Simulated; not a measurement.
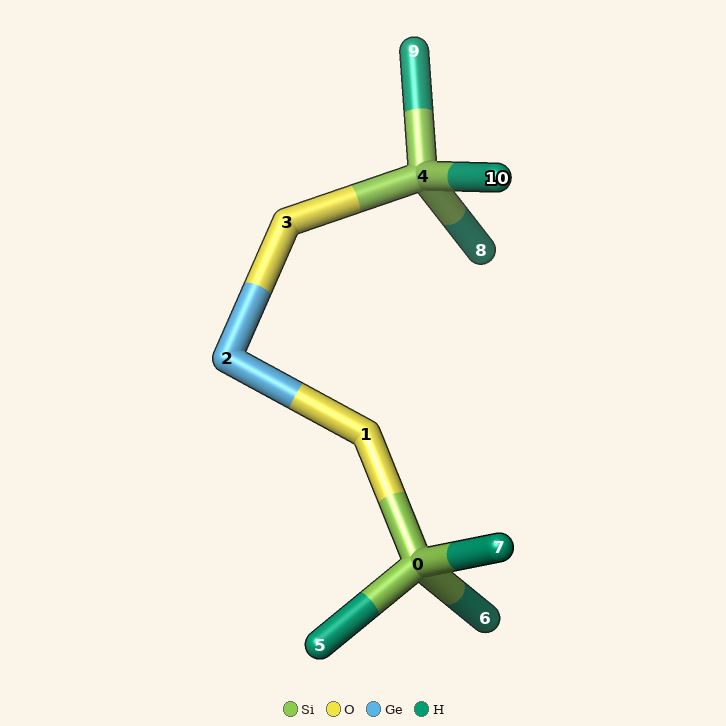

The picture shows the input geometry. Atoms are numbered from 0, in the order of the input.

Input:

```yaml
crystal:
  periodic: [false, false, false]
  atoms:
    - {symbol: Si, position_ang: [0.628475, 1.797845, 1.365640]}
    - {symbol: O, position_ang: [0.639545, 0.570196, 0.277229]}
    - {symbol: Ge, position_ang: [1.759536, -0.237149, -0.867183]}
    - {symbol: O, position_ang: [0.595256, -1.426910, -1.482400]}
    - {symbol: Si, position_ang: [-0.993333, -1.738737, -1.157691]}
    - {symbol: H, position_ang: [1.961786, 2.460947, 1.423781]}
    - {symbol: H, position_ang: [-0.390869, 2.802190, 0.968594]}
    - {symbol: H, position_ang: [0.298090, 1.263896, 2.711418]}
    - {symbol: H, position_ang: [-1.842683, -0.560870, -1.472546]}
    - {symbol: H, position_ang: [-1.407526, -2.878350, -2.014749]}
    - {symbol: H, position_ang: [-1.182877, -2.109958, 0.268508]}
basis:
  gaussian: {orbitals: def2-SVP}
hamiltonian: {xc: {name: revPBE}, dispersion: d4}
md: {timestep: 0.5 fs, n_steps: 50, ensemble: nve, temperature: 1000, initial_velocities: maxwell_boltzmann, seed: 771}
```

Command:

```sh
dft run in.yaml --threads 2 --pin off --events-out ev --progress --plain --max-ram 32768MiB --backend cpu
```

Result (its end):

```
mean field -76443.13636748 eV, -2809.2334464860 hartree, gradient 7.3e-6 eV, S^2 0.000000; 1 other end points of the search recorded, 0 dependent functions left out
the calculation of the forces begins
reference -76443.13642354 eV, -2809.2334485460 hartree; 41, 41 occupied and 85, 85 virtual orbitals, 1377 factors
md step    50: t =    25.00 fs  T =   500.3 K  F+E_penalty+E_count = -76443.89697640 eV  E_kin = 0.582076 eV  conserved = -76443.31490001 eV  (29 SCF iters, 3 dispersion substeps)
Total energy: -76443.89703246 eV, -2809.2614004085 hartree
Atom 0 at     0.755555     1.863970     1.395229 Å, force    -1.099890     2.858221     1.231383 eV/Å
Atom 1 at     0.504615     0.575609     0.439829 Å, force     0.697313    -2.159195    -2.127997 eV/Å
Atom 2 at     1.708924    -0.218710    -0.863648 Å, force     0.148859     0.943038     0.873962 eV/Å
Atom 3 at     0.742639    -1.555758    -1.531410 Å, force    -2.156768    -0.369186     0.357830 eV/Å
Atom 4 at    -0.997243    -1.797626    -1.237181 Å, force    -0.089221    -0.285514    -1.328736 eV/Å
Atom 5 at     2.060461     2.658944     1.210895 Å, force    -0.049436    -0.665612     0.169723 eV/Å
Atom 6 at    -0.274595     3.030789     1.007708 Å, force     0.588637    -0.956339     0.334698 eV/Å
Atom 7 at     0.437035     1.459091     2.856889 Å, force     0.413447     0.222365    -0.568401 eV/Å
Atom 8 at    -1.878933    -0.794797    -2.006213 Å, force     0.600283     0.280728     0.714439 eV/Å
Atom 9 at    -1.557039    -2.970863    -2.079008 Å, force     0.768152    -0.002165     0.625329 eV/Å
Atom 10 at    -1.333632    -1.976405     0.227482 Å, force     0.178624     0.133659    -0.282231 eV/Å
Dipole moment:     0.215783    -0.115365    -0.058440 e Å
```

The calculation finished and met its thresholds.

Timing: the run behind this (11 atoms in its input) took 1.7 min (wall time) on 2 threads of AMD EPYC 7R13. The host was shared, so the time is rough. The program was a development build.
